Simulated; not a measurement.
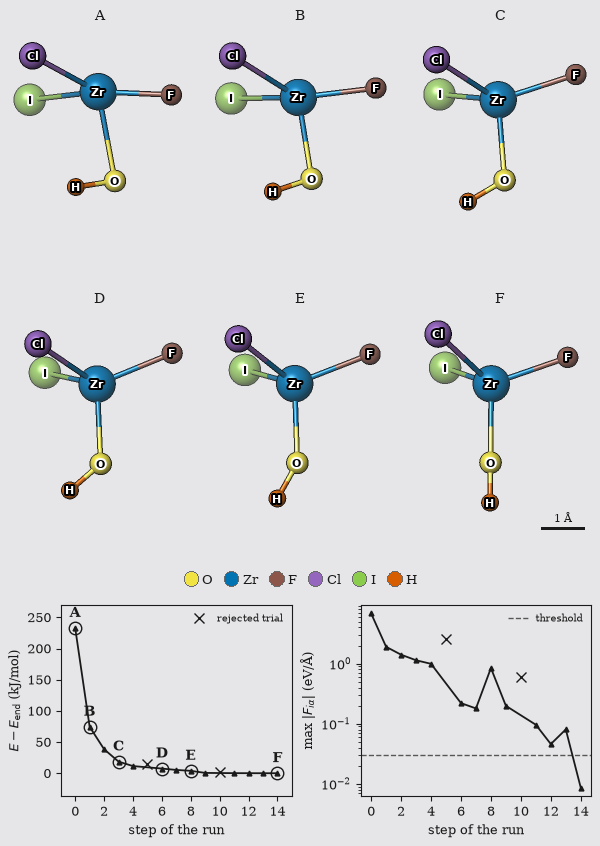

Frames of a relaxation of ZrHOIClF (coarse preliminary run), marked on the history of the run. The picture is a ball-and-stick view, seen from a free direction.

The start comes from a force field.

Computed with RKS PBE-D4/def2-SVP.

The input:
```yaml
crystal:
  periodic: [false, false, false]
  atoms:
    - {symbol: O, position_ang: [-0.932900, 0.896800, -0.954700]}
    - {symbol: Zr, position_ang: [0.218000, -0.661600, -0.049700]}
    - {symbol: F, position_ang: [-0.387900, -1.421200, -1.497000]}
    - {symbol: Cl, position_ang: [-0.145900, -1.262900, 2.048400]}
    - {symbol: I, position_ang: [2.431800, 1.150400, 0.437400]}
    - {symbol: H, position_ang: [-1.141000, 1.234500, -0.030500]}
basis:
  gaussian: {orbitals: def2-SVP}
hamiltonian: {xc: pbe, dispersion: d4}
relax: {f_tol: 0.03, max_steps: 200}
```

Command:
```bash
dft run in.yaml --threads 4 --pin off --events-out ev --progress --plain --max-ram 10444MiB
```

Q: Describe the path.

A: After 12 accepted moves (14 points after the start) the energy has fallen by 232.9 kJ/mol. The largest force component goes from 6.8 to 0.0086 eV/Å. The line search rejected the trial steps at points 5, 10 of the run, counted from 0. The largest move after the best rigid fit is that of H6, 0.85 Å. Largest moves by element: H 0.85 Å, O 0.66 Å, F 0.62 Å, I 0.54 Å, Zr 0.29 Å, Cl 0.25 Å. Among the contacts that change: O1–Zr2 2.138 → 1.896 Å, Zr2–I5 2.902 → 2.731 Å, Zr2–F3 1.743 → 1.905 Å, Zr2–Cl4 2.213 → 2.357 Å. Bond angles that change, for instance: Zr2–O1–H6 88.1° → 179.1°, O1–Zr2–F3 77.2° → 109.1°, F3–Zr2–I5 132.6° → 109.4°. From step 0 to 1: F3 moves most (0.19 Å), energy −158.5 kJ/mol. From step 1 to 3: F3 moves most (0.39 Å), energy −55.8 kJ/mol. From step 3 to 6: I5 moves most (0.20 Å), energy −11.2 kJ/mol. From step 6 to 8: H6 moves most (0.25 Å), energy −3.63 kJ/mol. From step 8 to 14: H6 moves most (0.28 Å), energy −3.85 kJ/mol.

Cost: the run behind this (6 atoms in its input) took 32 s (wall time) on 4 threads of Intel Xeon Platinum 8259CL. The host was shared with other jobs. The program was a development build.
